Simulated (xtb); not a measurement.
# C4H5O (SMILES O=C1[CH]CC1) at GFN1-xTB

What is the solvation energy at fixed shape (GBSA, h2o) of C4H5O at GFN1-xTB? 

Program for the calculation: xtb 6.7.1 later snapshot.

### 1 Starting point

C4H5O: 10 atoms, total charge 0, spin state doublet. As SMILES, `O=C1[CH]CC1`. Geometry: relaxed at GFN2-xTB.

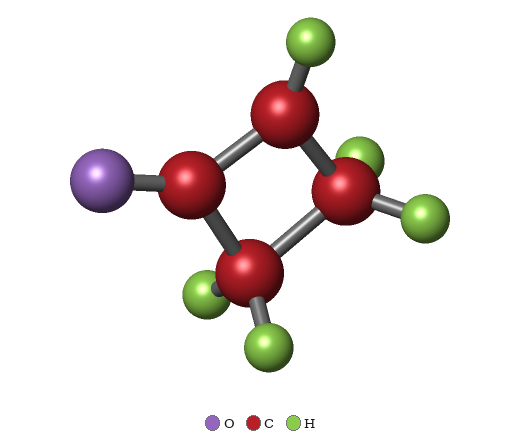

Viewed from a chosen angle; oxygen purple, carbon red, hydrogen green.

### 2 The energy at GFN1-xTB

Input file input.inp:

```
$chrg 0
$spin 1
$end
```

Input file start.xyz:

```xyz
10
start
O     -0.50332000     0.71031000     2.21448000
C     -0.32287000     0.33518000     1.07515000
C     -1.14969000    -0.08899000    -0.00927000
C      0.00216000    -0.37047000    -0.89952000
C      0.93599000     0.14840000     0.21468000
H     -2.20426000    -0.01663000    -0.20627000
H      0.00924000     0.19496000    -1.83467000
H      0.13559000    -1.42438000    -1.15310000
H      1.65059000    -0.56851000     0.61176000
H      1.44659000     1.08013000    -0.01324000
```

Run with:

```sh
$ xtb --gfn 1 -I input.inp --sp -- start.xyz > start.out
```

Log:

```text
* xtb version 6.7.1
[...]
          :  # basis functions                  30          :
[...]
          :  # electrons                        27          :
[...]
          :  Hamiltonian                  GFN1-xTB          :
[...]
          :  net charge                          0          :
          :  unpaired electrons                  1          :
[...]
   *** convergence criteria satisfied after 10 iterations ***
[...]
         ::                     SUMMARY                     ::
         :::::::::::::::::::::::::::::::::::::::::::::::::::::
         :: total energy             -15.753255963626 Eh    ::
         :: gradient norm              0.016167625504 Eh/a0 ::
         :: HOMO-LUMO gap              4.722203584760 eV    ::
         ::.................................................::
         :: SCC energy               -15.939155519119 Eh    ::
         :: -> electrostatic           0.050509431985 Eh    ::
         :: repulsion energy           0.188798163499 Eh    ::
         :: dispersion energy         -0.002898608005 Eh    ::
         :: halogen bond corr.         0.000000000000 Eh    ::
         :: add. restraining           0.000000000000 Eh    ::
         :: total charge               0.000000000000 e     ::
         :::::::::::::::::::::::::::::::::::::::::::::::::::::
[...]
        14        1.0000           -0.4087779             -11.1234 (HOMO)
        15                         -0.2352401              -6.4012 (LUMO)
[...]
     #   Z sym  total        # sym  WBO       # sym  WBO       # sym  WBO
 ---------------------------------------------------------------------------
     1   8      1.993 --     2      1.704     3      0.170
     2   6      3.904 --     1      1.704     3      1.218     5      0.946
     3   6      3.541 --     2      1.218     4      1.083     6      0.971
                             1      0.170
     4   6      3.995 --     3      1.083     5      0.999     7      0.946
                             8      0.944
     5   6      3.991 --     4      0.999    10      0.969     9      0.966
                             2      0.946
     6   1      0.995 --     3      0.971
     7   1      1.002 --     4      0.946
     8   1      1.004 --     4      0.944
     9   1      1.000 --     5      0.966
    10   1      1.001 --     5      0.969
[...]
          | TOTAL ENERGY              -15.753255963626 Eh   |
          | GRADIENT NORM               0.016167625504 Eh/α |
          | HOMO-LUMO GAP               4.722203584760 eV   |
           -------------------------------------------------
[...]
```

Standard error:

```text
normal termination of xtb
```

It took 0.017 s on 1 thread of Arm Neoverse V2, shared host.

### 3 A single-point energy at GFN1-xTB (GBSA h2o)

Input file mol.xyz:

```xyz
10

O     -0.50332000     0.71031000     2.21448000
C     -0.32287000     0.33518000     1.07515000
C     -1.14969000    -0.08899000    -0.00927000
C      0.00216000    -0.37047000    -0.89952000
C      0.93599000     0.14840000     0.21468000
H     -2.20426000    -0.01663000    -0.20627000
H      0.00924000     0.19496000    -1.83467000
H      0.13559000    -1.42438000    -1.15310000
H      1.65059000    -0.56851000     0.61176000
H      1.44659000     1.08013000    -0.01324000
```

Run with:

```sh
$ xtb mol.xyz --gbsa h2o --gfn 1 -u 1 > xtb.out 2> xtb.err
```

Log (excerpt; [...] marks lines left out):

```text
* xtb version 6.7.1
[...]
      * Solvation model:               GBSA
        Solvent                        h2o
[...]
        Solvent mass                       1.8000E+01 g/mol
[...]
          :  # basis functions                  30          :
[...]
          :  # electrons                        27          :
[...]
          :  Hamiltonian                  GFN1-xTB          :
[...]
          :  net charge                          0          :
          :  unpaired electrons                  1          :
[...]
   *** convergence criteria satisfied after 9 iterations ***
[...]
         ::                     SUMMARY                     ::
         :::::::::::::::::::::::::::::::::::::::::::::::::::::
         :: total energy             -15.760608641938 Eh    ::
         :: w/o Gsasa/hb/shift       -15.764260612430 Eh    ::
         :: gradient norm              0.015743158423 Eh/a0 ::
         :: HOMO-LUMO gap              4.608407907530 eV    ::
         ::.................................................::
         :: SCC energy               -15.946508197431 Eh    ::
         :: -> electrostatic           0.066050711323 Eh    ::
         :: -> Gsolv                  -0.009945195125 Eh    ::
         ::    -> Gelec               -0.013597165617 Eh    ::
         ::    -> Gsasa                0.003559684335 Eh    ::
         ::    -> Ghb                 -0.001983184482 Eh    ::
         ::    -> Gshift               0.002075470640 Eh    ::
         :: repulsion energy           0.188798163499 Eh    ::
         :: dispersion energy         -0.002898608005 Eh    ::
         :: halogen bond corr.         0.000000000000 Eh    ::
[...]
        14        1.0000           -0.4051271             -11.0241 (HOMO)
        15                         -0.2357712              -6.4157 (LUMO)
[...]
          | TOTAL ENERGY              -15.760608641938 Eh   |
          | GRADIENT NORM               0.015743158423 Eh/α |
          | HOMO-LUMO GAP               4.608407907530 eV   |
           -------------------------------------------------
[...]
```

Standard error:

```text
normal termination of xtb
```

It took 0.017 s on 1 thread of Arm Neoverse V2, shared host.

### 4 What came out

At GFN1-xTB:

```
                                        quantity         value
                         gas phase: total energy  -15.75326 Eh
                        gas phase: dipole moment        4.91 D
          gas phase: HOMO energy (partly filled)     -11.12 eV
                          gas phase: LUMO energy      -6.40 eV
                    gas phase: dispersion energy  -7.61 kJ/mol
                         GBSA, h2o: total energy  -15.76061 Eh
                        GBSA, h2o: dipole moment        5.83 D
          GBSA, h2o: HOMO energy (partly filled)     -11.02 eV
                          GBSA, h2o: LUMO energy      -6.42 eV
                    GBSA, h2o: dispersion energy  -7.61 kJ/mol
           GBSA, h2o: solvent term in the energy  -26.1 kJ/mol
energy change from gas to solvent at fixed shape     -0.200 eV
```

What this shows: The solvent model (GBSA, h2o) lowers the energy by 0.20 eV (−4.6 kcal/mol) at the same shape. Mulliken charges (gas phase) run from -0.49 on O1 to +0.38 on C2.
